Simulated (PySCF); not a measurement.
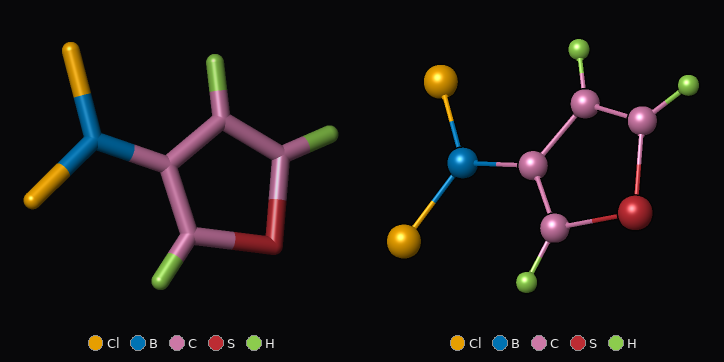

The same structure drawn twice, from different directions.

The computed structure is the end point of a GFN2-xTB optimisation. No frequency run is at hand to confirm it as a minimum.

Which formula does it have?

C₄H₃BCl₂S, 11 atoms: 4 carbon, 3 hydrogen, 1 boron, 2 chlorine and 1 sulfur.

What is the point group of this geometry?

Cs.

More results for the same structure follow; atom numbers are the same in all pictures, views and colours differ.

Quadrupole coupling

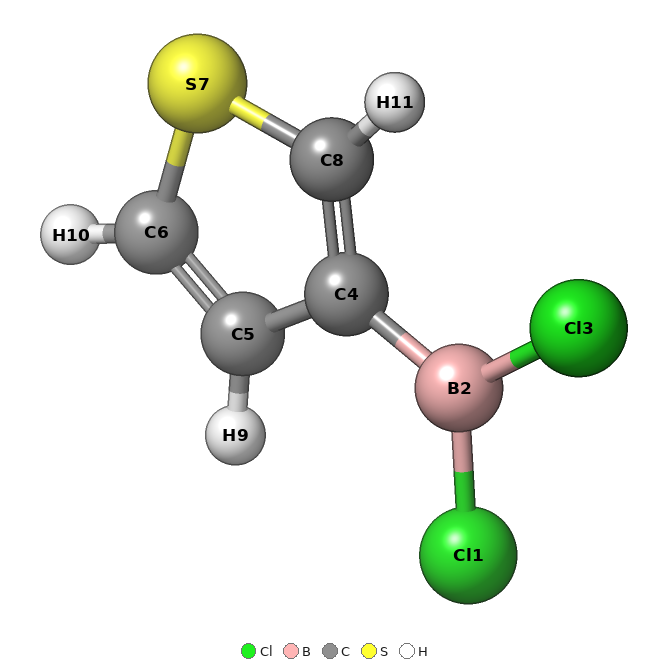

No frequency run is at hand to confirm it as a minimum. Electric field gradients from the ground-state density, PBE0/pcSseg-1 (PySCF 2.14.0), non-relativistic apart from any core potentials.

Give the largest field-gradient component, the quadrupole coupling constant and the asymmetry for 35Cl at Cl1 (Q = −81.7 mb), 11B at B2 (Q = 40.59 mb), 35Cl at Cl3 (Q = −81.7 mb), 33S at S7 (Q = −67.81 mb).

```json
{"atom": "Cl1", "V_zz (a.u.)": "2.075", "e²qQ/h (MHz)": "−39.8", "η": "0.63"}
{"atom": "B2", "V_zz (a.u.)": "0.333", "e²qQ/h (MHz)": "3.17", "η": "0.73"}
{"atom": "Cl3", "V_zz (a.u.)": "2.092", "e²qQ/h (MHz)": "−40.2", "η": "0.59"}
{"atom": "S7", "V_zz (a.u.)": "1.727", "e²qQ/h (MHz)": "−27.5", "η": "0.38"}
```

NMR shielding

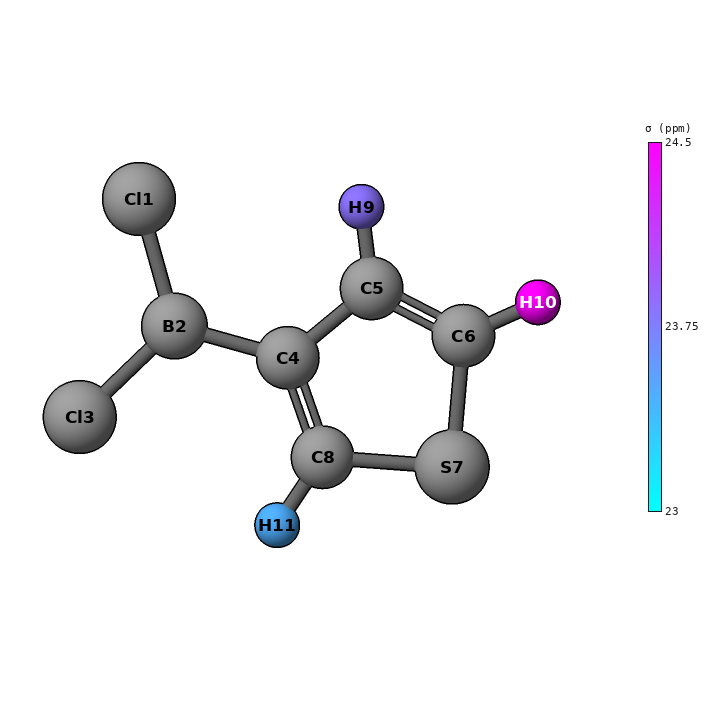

Atoms are coloured by their isotropic NMR shieldings (H only, the others grey). No frequency run is at hand to confirm it as a minimum. Method: GIAO PBE0/pcSseg-1 NMR shielding, non-relativistic, gas phase (PySCF 2.14.0).

Give the isotropic NMR shieldings of the H atoms atom by atom.

| atom | σ (ppm) |
| --- | --- |
| H9 | 23.82 |
| H10 | 24.50 |
| H11 | 23.47 |

Electronic properties

No frequency run is at hand to confirm it as a minimum. Method: PBE0/pcSseg-1, gas phase (PySCF 2.14.0).

Computed properties:

- dipole moment: 2.05 D
- HOMO energy (Kohn–Sham orbital): −7.45 eV
- LUMO energy (Kohn–Sham orbital): −1.94 eV
- HOMO–LUMO gap: 5.52 eV

The geometry is semi-empirical. Around B such bond lengths and angles can be off by a tenth of an ångström or more and by several degrees, and values that hang on the shape move with them.

Cost: the PBE0/pcSseg-1 NMR shielding run behind this (11 atoms in its input) took 22 s on one thread (processor not recorded).
